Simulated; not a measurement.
C10H18HfO3 (Hf(C5H4Et)(OMe)3) (charge +1, doublet)

```yaml
atoms:
  - { symbol: Hf, position_ang: [-0.6849, 0.1198, -0.7637] }
  - { symbol: C, position_ang: [0.6975, -0.1483, 1.4716] }
  - { symbol: C, position_ang: [2.1575, -0.4318, 1.5322] }
  - { symbol: C, position_ang: [2.6431, -0.5729, 2.9971] }
  - { symbol: C, position_ang: [-0.3684, -1.1333, 1.4564] }
  - { symbol: C, position_ang: [-1.5934, -0.4517, 1.5903] }
  - { symbol: C, position_ang: [-1.3128, 0.9869, 1.6474] }
  - { symbol: C, position_ang: [0.0713, 1.1634, 1.5603] }
  - { symbol: H, position_ang: [2.3813, -1.3693, 0.9815] }
  - { symbol: H, position_ang: [2.7170, 0.3922, 1.0422] }
  - { symbol: H, position_ang: [2.1268, -1.4064, 3.5124] }
  - { symbol: H, position_ang: [2.4612, 0.3563, 3.5718] }
  - { symbol: H, position_ang: [3.7311, -0.7796, 3.0060] }
  - { symbol: H, position_ang: [-0.2265, -2.2213, 1.4157] }
  - { symbol: H, position_ang: [-2.5909, -0.9075, 1.6630] }
  - { symbol: H, position_ang: [-2.0700, 1.7738, 1.7585] }
  - { symbol: H, position_ang: [0.6137, 2.1177, 1.5814] }
  - { symbol: O, position_ang: [0.9593, 0.9289, -1.4083] }
  - { symbol: C, position_ang: [2.1239, 1.4252, -1.9977] }
  - { symbol: H, position_ang: [2.3504, 0.8789, -2.9409] }
  - { symbol: H, position_ang: [2.9925, 1.2755, -1.3127] }
  - { symbol: H, position_ang: [2.0312, 2.5111, -2.2154] }
  - { symbol: O, position_ang: [-2.2393, 1.1921, -1.2333] }
  - { symbol: C, position_ang: [-3.3115, 1.8934, -1.7944] }
  - { symbol: H, position_ang: [-3.9226, 1.2305, -2.4443] }
  - { symbol: H, position_ang: [-2.9494, 2.7644, -2.3820] }
  - { symbol: H, position_ang: [-3.9716, 2.2816, -0.9849] }
  - { symbol: O, position_ang: [-0.8622, -1.5626, -1.6580] }
  - { symbol: C, position_ang: [-0.9664, -2.8170, -2.2837] }
  - { symbol: H, position_ang: [-0.0925, -2.9936, -2.9461] }
  - { symbol: H, position_ang: [-1.8911, -2.8670, -2.8968] }
  - { symbol: H, position_ang: [-1.0045, -3.6293, -1.5259] }
```

Geometry: PBE-D4/def2-SVP; core potentials replace the inner electrons of Hf.

These are results of UKS PBE0-D4/def2-SVP, not measurements.

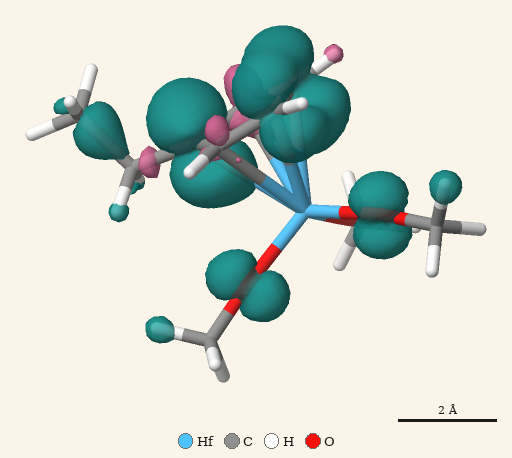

Figure 1. Isosurfaces of the spin density (α minus β) at +0.015 (teal) and −0.015 e/Å³ (pink), seen at an oblique angle.

Q: Describe the spin distribution.

A: The unpaired spin (1 electron) lies mostly on C2 (about 0.3), C6 (about 0.2), C7 (about 0.1), O23 (about 0.1) and O18 (about 0.1), in electrons by Hirshfeld's partition.

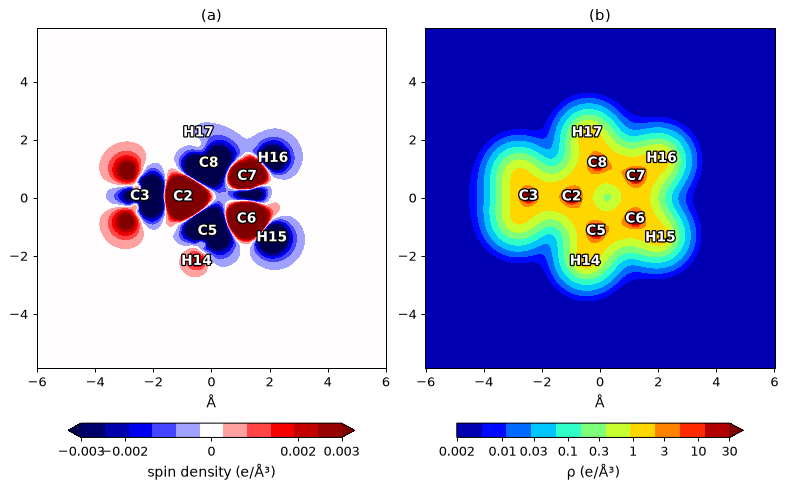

Figure 2. (a) spin density (α minus β); (b) electron density on the plane of atoms C5, C2 and C8.

Q: Read the bonding off the picture.

A:
- The section cuts through C and H sites.
- C–C (1.40 Å): ρ is about 2 e/Å³ halfway.
- C–H (1.10 Å): ρ at the midpoint is about 2 e/Å³.
- C–C (1.45 Å): ρ at the midpoint is about 1.9 e/Å³.

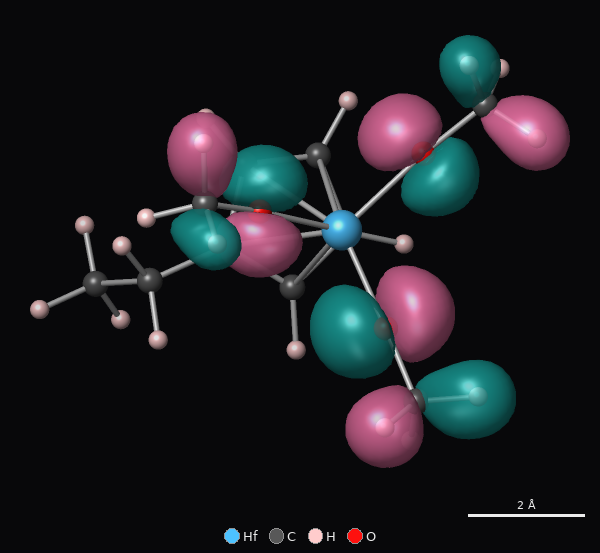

Figure 3. The HOMO−1 (β) at ±0.1 Å⁻³ᐟ² (teal and pink are the two phases), seen at a tilt.

Q: Describe this orbital and give its energy.

A: It lies mainly on O28 (about 25 %), O23 (about 20 %), O18 (about 15 %) and C29 (about 10 %). Its energy is −11.25 eV.

Timing: the PBE0-D4/def2-SVP single point behind this (32 atoms in its input) took 32 s on 4 threads of Intel Xeon at 2.8 GHz. The command was `dft run in.yaml --threads 4 --pin off --events-out ev --progress --plain --max-ram 6963MiB`. The host was shared with other jobs. The program was a development build.
